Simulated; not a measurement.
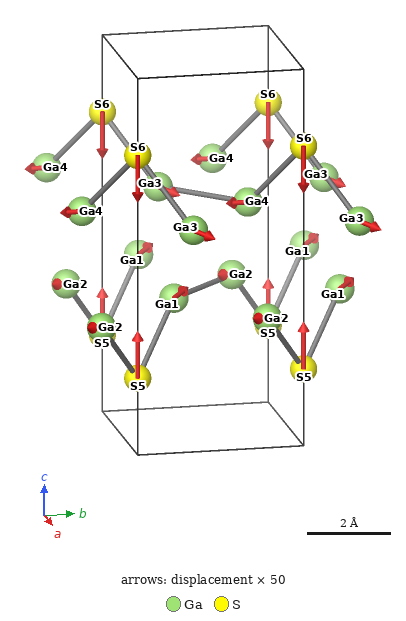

This is a relaxation of solid Ga2S (built on the random type). The starting structure is drawn; red arrows show the displacements (the part carried along by the change of the cell is left out), 50 times their true length.

A ball-and-stick model of the cell of the calculation, seen slightly off an axis.

Case: random cell with space group P-42m (No. 111).

Method: DFT PBE, scalar-relativistic, plane waves, PAW.

Input file:
```yaml
crystal:
  lattice:
    - [4.0868835526, 0.0, 0.0]
    - [0.0, 4.0868835526, 0.0]
    - [0.0, 0.0, 9.4039126546]
  atoms:
    - { symbol: Ga, position: [0.7229080585, 0.2770919415, 0.3777903497] }
    - { symbol: Ga, position: [0.2770919415, 0.7229080585, 0.3777903497] }
    - { symbol: Ga, position: [0.2770919415, 0.2770919415, 0.6222096503] }
    - { symbol: Ga, position: [0.7229080585, 0.7229080585, 0.6222096503] }
    - { symbol: S, position: [0.0, 0.0, 0.2041169169] }
    - { symbol: S, position: [0.0, 0.0, 0.7958830831] }
basis:
  ecutwfc: 420
kpoints:
  mp_grid: { grid: [10, 10, 4] }
hamiltonian:
  xc: pbe
scf:
  occupations: { method: gaussian, width: 0.1 }
output:
  forces: true
  stress: true
  eigenvalues: true
relax:
  adjacent_minimum: "off"
  f_tol: 0.01
  max_steps: 80
  cell: { stress_tol: 0.05 }
```

Command:
```bash
dft run input.yaml --threads 1 --pin off --max-ram 2560MiB --backend cpu --events-out ev --progress --plain --runs-dir out
```

Question: Which element moves most?

Answer: Sulfur: up to 0.024 Å, against 0.013 Å for gallium.

Question: What happened in the run?

Answer: The largest moves relative to the cell, 0.024 Å, are those of S5 and S6. S6 goes along −c. Largest moves by element: S 0.024 Å, Ga 0.013 Å. Cell: a = b 4.087 → 4.107 Å (+0.5 %), c 9.404 → 9.399 Å (−0.1 %). Volume +0.9 %. Near-neighbour distances that change, for instance: Ga1–Ga2 2.577 → 2.564 Å. The space group stays P-42m (No. 111). Over 3 accepted moves (4 points after the start) the energy falls by 0.7 meV per atom. Largest force component: 0.058 eV/Å at the start, 0.0027 eV/Å at the end. Pressure: 0.02 GPa at the start and −0.02 GPa at the end. At 1 point the geometry stayed and the basis and grid were re-selected for the new cell (energy shift of less than 0.05 meV per atom at most each time). The run took 3.5 min on 1 thread of Arm Neoverse V2, with other jobs on the host, peak memory 0.55 GiB.

Limits of the set-up: without a dispersion correction the spacing of layers or molecules that only dispersion holds together is unreliable.
